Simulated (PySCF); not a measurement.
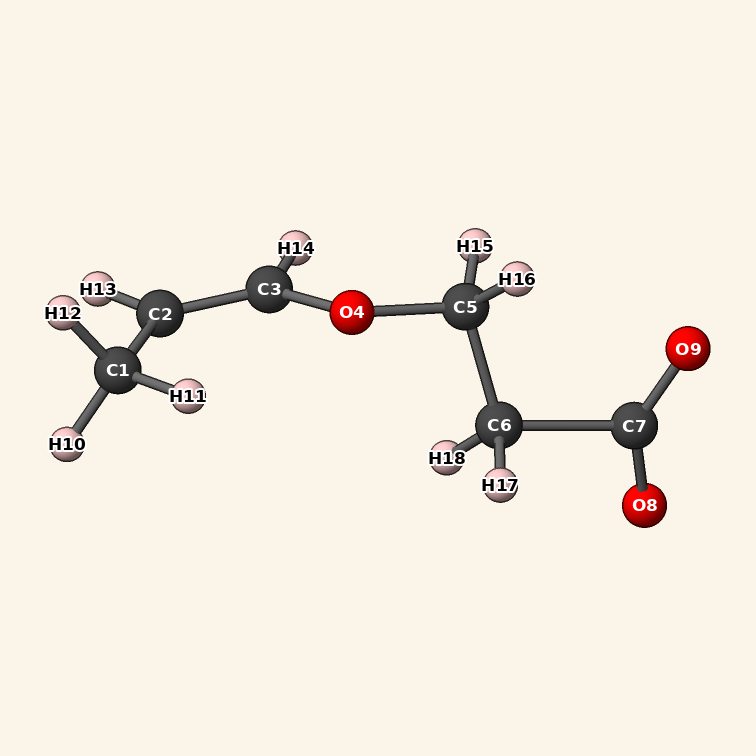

The questions are on Mulliken spin populations. The species is neutral and a spin doublet. The computed structure is the end point of a GFN2-xTB optimisation. No frequency run is at hand to confirm it as a minimum. Properties computed with UKS B3LYP, pcH-1 on C H O, non-relativistic (PySCF 2.14.0).

Question: Which atom carries the largest spin population?

Answer: C6, O8 (0.33 e).

Question: Which atom has the lowest spin population?

Answer: C3, C7 (−0.02 e); a negative value comes from spin polarisation.

Give the Mulliken spin populations atom by atom.

```csv
atom,value (e)
C1,−0.01
C2,0.10
C3,−0.02
O4,0.10
C5,0.00
C6,0.33
C7,−0.02
O8,0.33
O9,0.20
H10,0.00
H11,0.00
H12,0.01
H13,0.00
H14,0.00
H15,0.00
H16,0.00
H17,−0.01
H18,−0.01
```

Mulliken values depend strongly on the basis set.

The PySCF run behind this (18 atoms in its input) took 4.6 min of wall time on one thread of Intel Xeon at 2.5 GHz, with a peak memory of 1.1 GiB. The host was shared with other jobs, which can slow a run.
